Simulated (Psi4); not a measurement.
Single-point calculation of C3H8Si

The run: single-point calculation of C3H8Si, SMILES CC(C)[SiH]. Method and program: B3LYP/aug-pcseg-2, RKS (Psi4 1.11).

The geometry comes from this level: PBE0-D4/def2-TZVP.

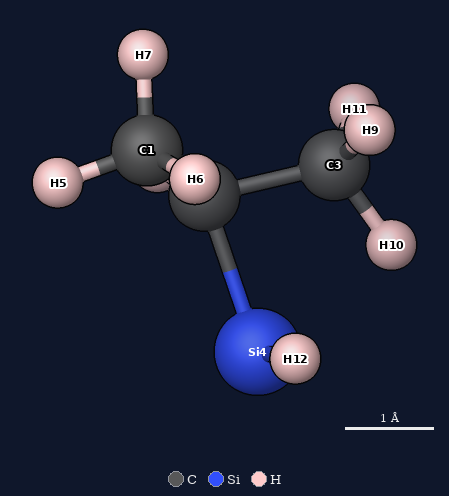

Figure 1. The structure (ball-and-stick view, seen at a tilt; atoms are numbered from 1 in the order of the input).

Input file (calc.dat):
```
memory 1.6 GB

molecule m {
  0 1
  C     -0.47828968     1.71398160    -2.00840093
  C      0.18443727    -0.82448751    -0.86965196
  C      1.49269467    -0.67557709     1.70850139
  Si    -2.20908984    -2.84536063     0.88363594
  H     -1.58755892     1.48815932    -3.73504369
  H     -1.60740104     2.83251049    -0.68861620
  H      1.20980266     2.80888891    -2.49897383
  H      1.31184788    -1.95473270    -2.17394093
  H      1.41805048     1.22057410     2.50388712
  H      0.53800503    -1.91032414     3.20988880
  H      3.41567997    -1.41257028     1.71681618
  H     -3.54285854    -0.54537496     2.01633777
  units au
  symmetry c1
}

set globals {
  puream true
  scf_type df
  dft_radial_points 99
  dft_spherical_points 590
}

energy('b3lyp/aug-pcseg-2')
```

Run on 1 thread of Intel Xeon @ 2.90GHz (Ice Lake), 12 GiB of memory available, shared host.

Launched with:
```bash
psi4 -i calc.dat -o calc.out -n 1
```

Output:
```
Psi4 1.11 release

   => Loading Basis Set <=

    Name: AUG-PCSEG-2
    Role: ORBITAL
    Keyword: BASIS

         ---------------------------------------------------------
                                   SCF
                              RKS Reference
                        1 Threads,   1525 MiB Core
         ---------------------------------------------------------

  ==> Geometry <==

    Molecular point group: c1
    Full point group: C1

    Geometry (in Bohr), charge = 0, multiplicity = 1:

       Center              X                  Y                   Z               Mass
    ------------   -----------------  -----------------  -----------------  -----------------
         C            0.163758223816     2.748004712134    -2.161648695903    12.000000000000
         C            0.826485173816     0.209535602134    -1.022899725903    12.000000000000
         C            2.134742573816     0.358446022134     1.555253624097    12.000000000000
         SI          -1.567041936184    -1.811337517866     0.730388174097    27.976926534650
         H           -0.945511016184     2.522182432134    -3.888291455903     1.007825032230
         H           -0.965353136184     3.866533602134    -0.841863965903     1.007825032230
         H            1.851850563816     3.842912022134    -2.652221595903     1.007825032230
         H            1.953895783816    -0.920709587866    -2.327188695903     1.007825032230
         H            2.060098383816     2.254597212134     2.350639354097     1.007825032230
         H            1.180052933816    -0.876301027866     3.056641034097     1.007825032230
         H            4.057727873816    -0.378547167866     1.563568414097     1.007825032230
         H           -2.900810636184     0.488648152134     1.863090004097     1.007825032230

  Running in c1 symmetry.

  Rotational constants: A =      0.29310  B =      0.15213  C =      0.11521 [cm^-1]
  Rotational constants: A =   8786.81140  B =   4560.83627  C =   3453.95819 [MHz]
  Nuclear repulsion =  159.990973018882158

  Charge       = 0
  Multiplicity = 1
  Electrons    = 40
  Nalpha       = 20
  Nbeta        = 20

  ==> Algorithm <==

  SCF Algorithm Type is DF.
  DIIS enabled.
  MOM disabled.
  Fractional occupation disabled.
  Guess Type is SAD.
  Energy threshold   = 1.00e-06
  Density threshold  = 1.00e-06
  Integral threshold = 1.00e-12

  ==> Primary Basis <==

  Basis Set: AUG-PCSEG-2
    Blend: AUG-PCSEG-2
    Number of shells: 130
    Number of basis functions: 372
    Number of Cartesian functions: 424
    Spherical Harmonics?: true
    Max angular momentum: 3

  ==> DFT Potential <==

   => LibXC <=

    Version 7.1.2

   => Composite Functional: B3LYP <=

    B3LYP Hyb-GGA Exchange-Correlation Functional

    Deriv               =              1
    GGA                 =           TRUE
    Meta                =          FALSE

    Exchange Hybrid     =           TRUE
    MP2 Hybrid          =          FALSE

   => Exchange Functionals <=

    0.0800   Slater exchange
    0.7200         Becke 88

   => Exact (HF) Exchange <=

    0.2000               HF

   => Correlation Functionals <=

    0.1900   Vosko, Wilk & Nusair (VWN5_RPA)
    0.8100   Lee, Yang & Parr

   => LibXC Density Thresholds  <==

    XC_HYB_GGA_XC_B3LYP:  1.00E-15

   => Molecular Quadrature <=

    Radial Scheme          =       TREUTLER
    Pruning Scheme         =           NONE
    Nuclear Scheme         =       TREUTLER

    Blocking Scheme        =         OCTREE
    BS radius alpha        =              1
    Pruning alpha          =              1
    Radial Points          =             99
    Spherical Points       =            590
    Total Points           =         660539
    Total Blocks           =           4604
    Max Points             =            256
    Max Functions          =            370
    Weights Tolerance      =       1.00E-15

   => Loading Basis Set <=

    Name: (AUG-PCSEG-2 AUX)
    Role: JKFIT
    Keyword: DF_BASIS_SCF

  ==> Integral Setup <==

  DFHelper Memory: AOs need 0.538 GiB; user supplied 0.538 GiB.
  SCF_SUBTYPE=INCORE selected. In-core MEM_DF algorithm will be used.
  Using in-core AOs.

  ==> MemDFJK: Density-Fitted J/K Matrices <==

    J tasked:                   Yes
    K tasked:                   Yes
    wK tasked:                   No
    Memory [MiB]:               551
    Algorithm:                 Core
    Schwarz Cutoff:           1E-12
    Mask sparsity (%):       0.9250
    Fitting Condition:        1E-10

   => Auxiliary Basis Set <=

  Basis Set: (AUG-PCSEG-2 AUX)
    Blend: DEF2-UNIVERSAL-JKFIT
    Number of shells: 161
    Number of basis functions: 497
    Number of Cartesian functions: 582
    Spherical Harmonics?: true
    Max angular momentum: 4

  Cached 9.1% of DFT collocation blocks in 0.532 [GiB].

  Minimum eigenvalue in the overlap matrix is 1.0944679323E-06.
  Reciprocal condition number of the overlap matrix is 5.2880853346E-08.
    Using symmetric orthogonalization.

  ==> Pre-Iterations <==

  SCF Guess: Superposition of Atomic Densities via on-the-fly atomic UHF (no occupation information).

   -------------------------
    Irrep   Nso     Nmo
   -------------------------
     A        372     372
   -------------------------
    Total     372     372
   -------------------------

  ==> Iterations <==

                           Total Energy        Delta E     RMS |[F,P]|

   @DF-RKS iter SAD:  -408.09549140810037   -4.08095e+02   0.00000e+00
   @DF-RKS iter   1:  -407.96681401025546    1.28677e-01   3.04686e-03 DIIS/ADIIS
   @DF-RKS iter   2:  -405.86050661661483    2.10631e+00   5.62518e-03 DIIS/ADIIS
   @DF-RKS iter   3:  -408.61131475624211   -2.75081e+00   6.61711e-04 DIIS/ADIIS
   @DF-RKS iter   4:  -408.63254334872306   -2.12286e-02   4.45442e-04 DIIS/ADIIS
   @DF-RKS iter   5:  -408.64614498071671   -1.36016e-02   7.68365e-05 DIIS
   @DF-RKS iter   6:  -408.64657560439997   -4.30624e-04   1.95373e-05 DIIS
   @DF-RKS iter   7:  -408.64660619212185   -3.05877e-05   5.84399e-06 DIIS
   @DF-RKS iter   8:  -408.64660850224027   -2.31012e-06   2.01984e-06 DIIS
   @DF-RKS iter   9:  -408.64660878988531   -2.87645e-07   4.51708e-07 DIIS
  Energy and wave function converged.

  ==> Post-Iterations <==

   Electrons on quadrature grid:
      Ntotal   =   39.9999931451 ; deviation = -6.855e-06

    Orbital Energies [Eh]
    ---------------------

    Doubly Occupied:

       1A    -66.081486     2A    -10.204075     3A    -10.170052
       4A    -10.165867     5A     -5.260718     6A     -3.623105
       7A     -3.616168     8A     -3.613515     9A     -0.807856
      10A     -0.708098    11A     -0.593766    12A     -0.516269
      13A     -0.472415    14A     -0.422085    15A     -0.409053
      16A     -0.387153    17A     -0.367353    18A     -0.355207
      19A     -0.281560    20A     -0.219031

    Virtual:

      21A     -0.059683    22A     -0.012139    23A      0.001614
      24A      0.005859    25A      0.010231    26A      0.014893
      27A      0.024494    28A      0.030724    29A      0.031587
      30A      0.032943    31A      0.043810    32A      0.048377
      33A      0.052888    34A      0.056773    35A      0.059736
      36A      0.061221    37A      0.063337    38A      0.065060
      39A      0.068430    40A      0.071127    41A      0.072402
      42A      0.074124    43A      0.079332    44A      0.093743
      45A      0.098654    46A      0.099766    47A      0.106917
      48A      0.114145    49A      0.125000    50A      0.126059
      51A      0.131761    52A      0.138927    53A      0.140247
      54A      0.144909    55A      0.147468    56A      0.155844
      57A      0.156464    58A      0.160805    59A      0.165902
      60A      0.170685    61A      0.178369    62A      0.180367
      63A      0.181071    64A      0.186490    65A      0.188592
      66A      0.191547    67A      0.202501    68A      0.207449
      69A      0.214207    70A      0.217345    71A      0.219532
      72A      0.224729    73A      0.229712    74A      0.232920
      75A      0.235992    76A      0.238952    77A      0.243373
      78A      0.248039    79A      0.252081    80A      0.254752
      81A      0.256977    82A      0.269810    83A      0.272940
      84A      0.279819    85A      0.283794    86A      0.289684
      87A      0.292198    88A      0.304866    89A      0.306278
      90A      0.310994    91A      0.314831    92A      0.319864
      93A      0.321568    94A      0.326340    95A      0.332353
      96A      0.335290    97A      0.338691    98A      0.344925
      99A      0.354615   100A      0.358404   101A      0.366944
     102A      0.372853   103A      0.375091   104A      0.381188
     105A      0.391550   106A      0.392234   107A      0.396010
     108A      0.405515   109A      0.406841   110A      0.407517
     111A      0.414601   112A      0.424359   113A      0.426224
     114A      0.431084   115A      0.438312   116A      0.444646
     117A      0.449185   118A      0.452611   119A      0.455336
     120A      0.459071   121A      0.463690   122A      0.465842
     123A      0.471099   124A      0.473960   125A      0.481369
     126A      0.482539   127A      0.486876   128A      0.488336
     129A      0.497037   130A      0.499221   131A      0.505598
     132A      0.513839   133A      0.515356   134A      0.520187
     135A      0.530032   136A      0.535648   137A      0.540010
     138A      0.547784   139A      0.553487   140A      0.555064
     141A      0.562540   142A      0.566911   143A      0.577168
     144A      0.582720   145A      0.586680   146A      0.591225
     147A      0.599348   148A      0.602942   149A      0.608943
     150A      0.614915   151A      0.620026   152A      0.621802
     153A      0.626489   154A      0.627957   155A      0.631464
     156A      0.638990   157A      0.646392   158A      0.654425
     159A      0.655674   160A      0.663128   161A      0.666509
     162A      0.669143   163A      0.678146   164A      0.683908
     165A      0.693453   166A      0.697952   167A      0.701265
     168A      0.706165   169A      0.709537   170A      0.714457
     171A      0.728652   172A      0.733417   173A      0.740771
     174A      0.747125   175A      0.754902   176A      0.759463
     177A      0.770109   178A      0.781856   179A      0.792033
     180A      0.802494   181A      0.805446   182A      0.812608
     183A      0.827055   184A      0.828077   185A      0.838318
     186A      0.855325   187A      0.861498   188A      0.879869
     189A      0.897456   190A      0.935263   191A      0.938549
     192A      0.969815   193A      0.989483   194A      1.016994
     195A      1.051134   196A      1.083647   197A      1.104787
     198A      1.122278   199A      1.161432   200A      1.178281
     201A      1.201142   202A      1.264151   203A      1.278664
     204A      1.300356   205A      1.323317   206A      1.352488
     207A      1.371963   208A      1.384577   209A      1.388511
     210A      1.402829   211A      1.416428   212A      1.431286
     213A      1.458939   214A      1.461860   215A      1.480426
     216A      1.503759   217A      1.512298   218A      1.534174
     219A      1.541987   220A      1.562962   221A      1.573129
     222A      1.588267   223A      1.596104   224A      1.621191
     225A      1.632843   226A      1.682798   227A      1.689299
     228A      1.704351   229A      1.724136   230A      1.736747
     231A      1.764712   232A      1.773584   233A      1.789459
     234A      1.804437   235A      1.822531   236A      1.848852
     237A      1.866560   238A      1.881234   239A      1.911007
     240A      1.930440   241A      1.947906   242A      1.995072
     243A      2.035330   244A      2.062006   245A      2.072717
     246A      2.094713   247A      2.110343   248A      2.173088
     249A      2.209638   250A      2.222765   251A      2.238330
     252A      2.279950   253A      2.302277   254A      2.323788
     255A      2.394794   256A      2.435594   257A      2.545279
     258A      2.620463   259A      2.665163   260A      2.675266
     261A      2.740430   262A      2.774669   263A      2.880154
     264A      3.117611   265A      3.197954   266A      3.209491
     267A      3.222573   268A      3.235045   269A      3.286057
     270A      3.331685   271A      3.378939   272A      3.425491
     273A      3.434543   274A      3.465213   275A      3.490059
     276A      3.501469   277A      3.540062   278A      3.585589
     279A      3.598131   280A      3.624100   281A      3.648785
     282A      3.700184   283A      3.776233   284A      3.811951
     285A      3.845535   286A      3.867195   287A      3.898245
     288A      3.919374   289A      3.937754   290A      3.961238
     291A      3.980974   292A      4.004106   293A      4.035171
     294A      4.047667   295A      4.087745   296A      4.094310
     297A      4.124784   298A      4.189606   299A      4.246624
     300A      4.253688   301A      4.294439   302A      4.308344
     303A      4.340265   304A      4.362619   305A      4.415651
     306A      4.448535   307A      4.475958   308A      4.485002
     309A      4.509334   310A      4.529810   311A      4.555472
     312A      4.559728   313A      4.609360   314A      4.628755
     315A      4.648960   316A      4.658437   317A      4.683642
     318A      4.714682   319A      4.728585   320A      4.777745
     321A      4.806967   322A      4.827224   323A      4.831581
     324A      4.867452   325A      4.883133   326A      4.896153
     327A      4.909432   328A      4.930371   329A      4.955324
     330A      4.966228   331A      4.988613   332A      5.017656
     333A      5.050192   334A      5.080223   335A      5.112765
     336A      5.118751   337A      5.136424   338A      5.174282
     339A      5.225193   340A      5.233281   341A      5.295544
     342A      5.360578   343A      5.368984   344A      5.432496
     345A      5.444040   346A      5.447181   347A      5.521819
     348A      5.530037   349A      5.579725   350A      5.606982
     351A      5.668325   352A      5.716864   353A      5.744150
     354A      5.775487   355A      5.808448   356A      5.847321
     357A      5.878556   358A      5.921096   359A      5.944183
     360A      5.952623   361A      5.971365   362A      6.001980
     363A      6.061673   364A      6.121984   365A      6.139267
     366A      6.246235   367A      6.276392   368A      6.294938
     369A      6.312200   370A      7.511526   371A      9.785465
     372A     14.586623

    Final Occupation by Irrep:
              A
    DOCC [    20 ]
    NA   [    20 ]
    NB   [    20 ]

  @DF-RKS Final Energy:  -408.64660878988531

   => Energetics <=

    Nuclear Repulsion Energy =            159.9909730188821584
    One-Electron Energy =                -877.4882008577908437
    Two-Electron Energy =                 341.3204617642822427
    DFT Exchange-Correlation Energy =     -32.4698427152588778
    Empirical Dispersion Energy =           0.0000000000000000
    VV10 Nonlocal Energy =                  0.0000000000000000
    Total Energy =                       -408.6466087898853061

Computation Completed

Properties will be evaluated at   0.000000,   0.000000,   0.000000 [a0]

Properties computed using the SCF density matrix

 Multipole Moments:

 ------------------------------------------------------------------------------------
     Multipole            Electronic (a.u.)      Nuclear  (a.u.)        Total (a.u.)
 ------------------------------------------------------------------------------------

 L = 1.  Multiply by 2.5417464519 to convert [e a0] to [Debye]
 Dipole X            :         -2.5523943            3.1032795            0.5508852
 Dipole Y            :         -4.9365278            5.3365084            0.3999806
 Dipole Z            :          0.3276869           -0.4259613           -0.0982743
 Magnitude           :                                                    0.6878348

 ------------------------------------------------------------------------------------

	total time  =        267 seconds =       4.45 minutes

    Psi4 run time: 0:04:27.61
```

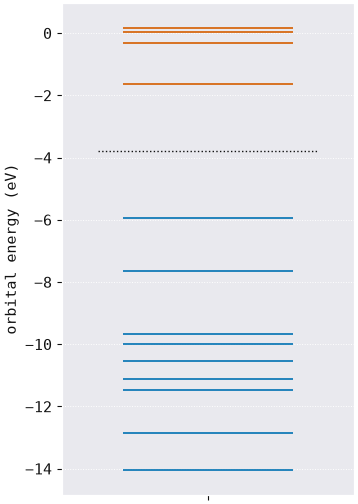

Figure 2. Orbital energies near the frontier; the dotted line parts filled from empty levels, and levels within 0.02 eV of each other stand side by side. Highest filled −5.96 eV, lowest empty −1.62 eV, 4.34 eV apart.

Results in brief:

```json
{"quantity": "outcome", "value": "converged"}
{"quantity": "total energy", "value": "−408.646609 hartree"}
{"quantity": "basis functions", "value": "372"}
{"quantity": "HOMO", "value": "−5.96 eV"}
{"quantity": "LUMO", "value": "−1.62 eV"}
{"quantity": "dipole moment", "value": "1.75 D"}
{"quantity": "wall time", "value": "4.5 min"}
{"quantity": "peak memory", "value": "1.4 GiB"}
```
